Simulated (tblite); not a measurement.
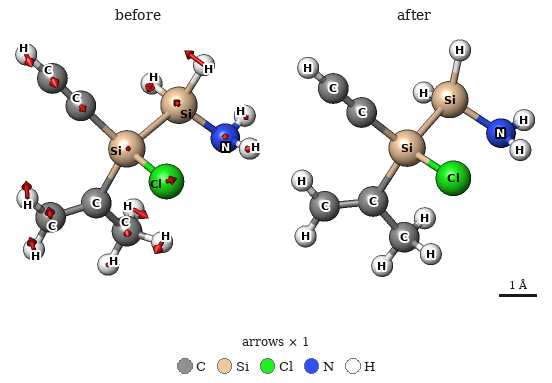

The structure of C₅H₁₀ClNSi₂ before (left) and after (right) a relaxation, at one scale. The red arrows give the displacements, at their true length.

A ball-and-stick model, seen at a tilt.

Theory: GFN2-xTB geometry optimisation, gas phase (tblite). 

What changed between the two?

Answer. Over 160 geometry steps the energy falls by 28.2 kJ/mol. The largest move after the best rigid fit is that of an H atom, 0.75 Å. By element the largest moves are H 0.75 Å, C 0.42 Å, Cl 0.34 Å, Si 0.26 Å, N 0.19 Å. Some distances before and after: C–Si 1.885 → 1.855 Å, Cl–Si 2.040 → 2.065 Å, C–H 1.075 → 1.053 Å, H–Si 1.486 → 1.466 Å. Among the angles between lasting bonds that change: Si–N–H 108.7° → 119.7°, Si–Si–N 115.9° → 105.4°, N–Si–H 104.5° → 114.9°. Groups turn about C–Si by about 25°. The run took 3 s on 1 thread of Arm Neoverse N1 (shared host).
